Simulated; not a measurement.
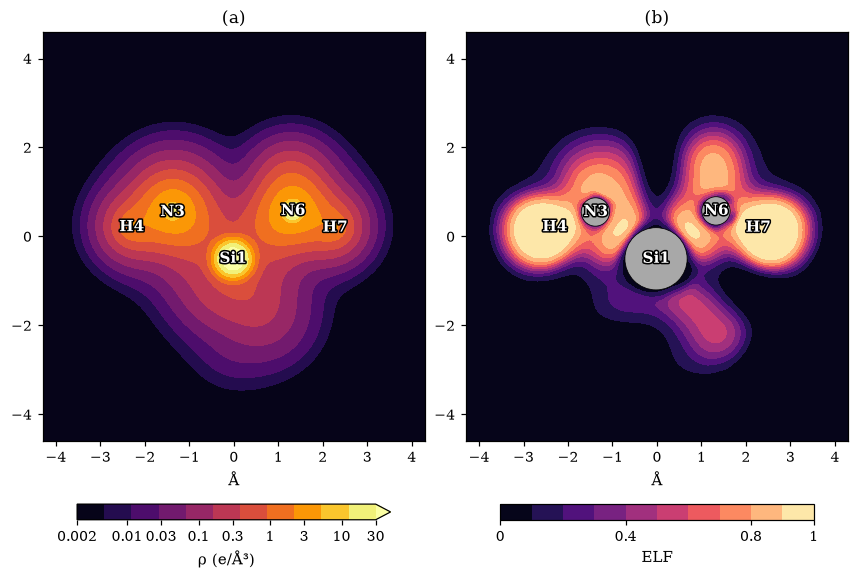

H$_{7}$N$_{3}$Si. (a) total electron density; (b) ELF on the plane of atoms Si1, N6 and H7. Grey discs cover the atomic cores in the ELF map.

Computed with an electronic-structure code, RKS B3LYP-D4/6-31G*.

```yaml
atoms:
  - { symbol: Si, position_ang: [0.0447, -0.0207, 0.2348] }
  - { symbol: H, position_ang: [-0.2139, -0.2558, 1.6867] }
  - { symbol: N, position_ang: [1.7641, 0.1862, 0.1693] }
  - { symbol: H, position_ang: [2.3474, -0.3456, 0.8034] }
  - { symbol: H, position_ang: [2.2263, 0.3252, -0.7216] }
  - { symbol: N, position_ang: [-0.5637, 1.3765, -0.5730] }
  - { symbol: H, position_ang: [-1.5547, 1.4496, -0.7633] }
  - { symbol: H, position_ang: [-0.1498, 2.2800, -0.3845] }
  - { symbol: N, position_ang: [-0.7907, -1.3300, -0.5340] }
  - { symbol: H, position_ang: [-0.8188, -2.2326, -0.0760] }
  - { symbol: H, position_ang: [-0.7561, -1.4330, -1.5414] }
```

Q: Read the bonding off the picture.

A: The section cuts through Si, N and H sites.
Si–N (1.72 Å): ρ at the midpoint is about 1.1 e/Å³; the ELF peaks at about 0.90 between the atoms: a shared but strongly polarised pair.
N–H (1.01 Å): the density is about 2.8 e/Å³ at the midpoint; the ELF climbs to about 1 towards the hydrogen, as it does in any bond to H; an ordinary covalent bond to hydrogen.
The ELF also peaks beside N3, away from the bonds: lone-pair regions.

Time and hardware: a run of the B3LYP-D4/6-31G* relaxation behind this (11 atoms in its input) took 11 s on one thread of AMD EPYC 9R45 (Zen 5), with a peak memory of 0.17 GiB. Command: `dft run input.yaml --threads 1 --pin off --max-ram 2048MiB --backend cpu --events-out ev --progress --plain --runs-dir out`. The host was shared, and the program was a development build.
